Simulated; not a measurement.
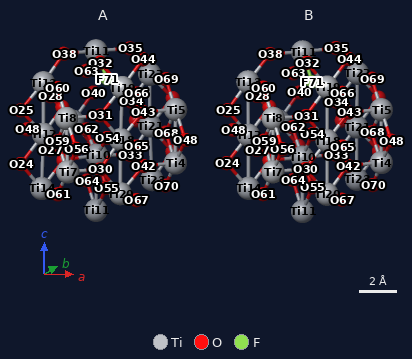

Two geometries of a defect cell of composition Ti₂₃O₄₇F (cell charge −2), drawn at one scale. One is the start of a relaxation, the other its converged end. Style: ball-and-stick. Shown: the atoms within 5.0 Å of the atom that moves most (axes of the cell of the calculation (origin shifted)), slightly off an axis.

The calculation used DFT, PBEsol, PAW, plane waves. (plane-wave cutoff 420 eV; k-point mesh 1 × 1 × 1; mesh shifted by (0.25, 0.25, 0.25); collinear spin; atoms relaxed in a fixed cell; force threshold 0.03 eV/Å; at most 80 steps)

Question: Which of the two is the end point?

Answer: Structure A is the relaxed one. The atoms of the start lie slightly off their symmetric places, so part of the fall in energy undoes that. Over 7 accepted moves (8 points after the start) the energy falls by 2.973 eV per cell of the calculation. Largest force component: 3.2 eV/Å at the start, 0.012 eV/Å at the end. The line search rejected the trial step at point 7 of the run. An O atom moves most: 0.23 Å along [1 −1 −3]. Largest moves by element: O 0.23 Å, F 0.19 Å, Ti 0.14 Å. The cell doesn't change. Some distances before and after: O–Ti 1.996 → 1.819 Å, O–Ti 1.959 → 1.790 Å, O–Ti 1.967 → 1.815 Å, O–Ti 1.985 → 1.840 Å. Among the angles between lasting bonds that change: Ti–O–Ti 130.1° → 146.2°, Ti–O–Ti 130.5° → 144.2°, Ti–F–Ti 131.3° → 142.5°. The program noted that the starting moments weren't kept. Cost: 13 s on 1 × NVIDIA GB200 with 8 threads of Arm Neoverse-V2, peak memory 2 GiB.

Limits of the set-up: the cell is charged, on a uniform background, and energies carry no finite-size correction.
